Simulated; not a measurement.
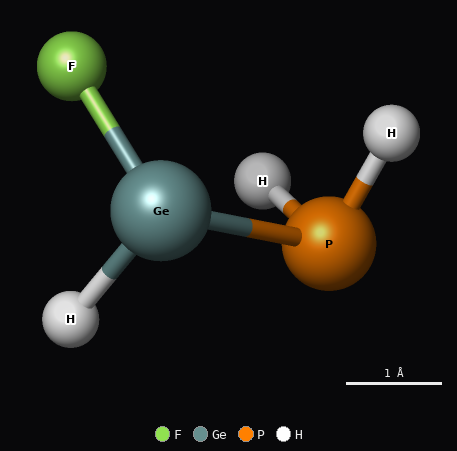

**Figure 1.** The structure (ball-and-stick view, seen at a tilt). Sticks mark near contacts.

**Energy and gradient calculation, with input and output: GePH₃F (charge −1)**

System: GePH₃F, charge −1, SMILES [F][GeH-][PH2].
Method: MP2/cc-pVQZ, RHF.

The geometry comes from this level: GFN2-xTB.

**Input file**
```yaml
crystal:
  periodic: [false, false, false]
  atoms:
    - {symbol: F, position_ang: [-1.992760, -0.434340, 0.179850]}
    - {symbol: Ge, position_ang: [-0.247940, -1.315380, 0.180590]}
    - {symbol: P, position_ang: [1.235410, 0.634070, 0.129080]}
    - {symbol: H, position_ang: [-0.168730, -1.330970, -1.544590]}
    - {symbol: H, position_ang: [0.252610, 1.445790, -0.367950]}
    - {symbol: H, position_ang: [0.921410, 1.000820, 1.423010]}
basis:
  gaussian:
    orbitals: cc-pVQZ
total_charge: -1
magnetization:
  spin_polarized: false
correlation:
  method: mp2
output: {forces: true}
```

Hardware: 2 threads of Arm Neoverse N1, 90 GiB of memory available, host not shared.

Launch command:
```bash
dft run input.yaml --threads 2 --pin off --max-ram 55680MiB --events-out events.jsonl --progress --plain --runs-dir runs
```

**Log**
```
Functional definition: HF
  name "HF"
  exchange = exact_x
  correlation = 0
1640 factors; integrals over basis functions are off by at most 9.9e-4 eV
mean field evaluation 1: about -68501.8912 eV, gradient 1.5e1 eV
mean field evaluation 2: about -68501.9692 eV, gradient 1.6e1 eV
mean field evaluation 4: about -68503.0725 eV, gradient 2.7e0 eV
mean field evaluation 8: about -68503.1131 eV, gradient 2.7e-1 eV
mean field -68503.11382782 eV, -2517.4430000940 hartree, gradient 2.8e-6 eV, S^2 0.000000; 0 other end points of the search recorded, 0 dependent functions left out
15 core orbitals not correlated: weight in the atoms' cores, before any rotation towards them, 1.000 or more for the frozen orbitals, at most 0.000 for the correlated occupied ones
reference -68503.11382782 eV, -2517.4430000940 hartree; 15, 15 occupied and 242, 242 virtual orbitals, 1640 factors
second order -19.67258500 eV of doubles, -0.00000000 eV of singles
the calculation of the forces begins
mean field evaluation 16: about -68503.0264 eV, gradient 6.1e-1 eV
Total energy: -68522.78641282 eV, -2518.1659542582 hartree
Atom 0 at    -1.992760    -0.434340     0.179850 Å, force     1.452001    -0.601354     0.083531 eV/Å
Atom 1 at    -0.247940    -1.315380     0.180590 Å, force    -1.163824     0.730902    -1.555264 eV/Å
Atom 2 at     1.235410     0.634070     0.129080 Å, force     0.427754    -0.993568    -0.189361 eV/Å
Atom 3 at    -0.168730    -1.330970    -1.544590 Å, force    -0.016432    -0.064671     1.391748 eV/Å
Atom 4 at     0.252610     1.445790    -0.367950 Å, force    -0.688606     0.701947    -0.554530 eV/Å
Atom 5 at     0.921410     1.000820     1.423010 Å, force    -0.010893     0.226743     0.823876 eV/Å
Dipole moment:     0.198929    -0.091416     0.174666 e Å
```

**Results in brief**

- outcome: converged
- total energy: −2518.165954 hartree
- SCF energy: −2517.443000 hartree
- MP2 energy: −2518.165954 hartree
- correlation energy: −0.722954 hartree
- basis functions: 272
- largest force: 2.075 eV/Å
- SCF solution under orbital rotations: stable
- wall time: 41 s (CPU time 79 s)
- peak memory: 0.91 GiB
